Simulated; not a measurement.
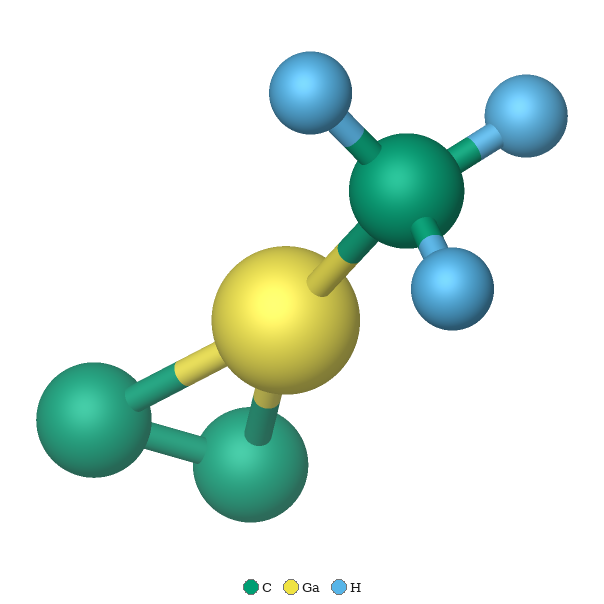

The geometry was computed by an optimisation with PBE0-D4/def2-TZVP. No frequency run is at hand to confirm it as a minimum. Properties computed with RKS r2SCAN-D4/def2-TZVPP.

Computed properties:

The species is C3H3Ga.
- dispersion correction: −2.9 kJ/mol

Run time: a run of the r2SCAN-D4/def2-TZVPP calculation behind this (7 atoms in its input) needed 4.1 s on 2 threads of Intel Xeon Platinum 8259CL. The host was shared with other jobs. The program was a development build.
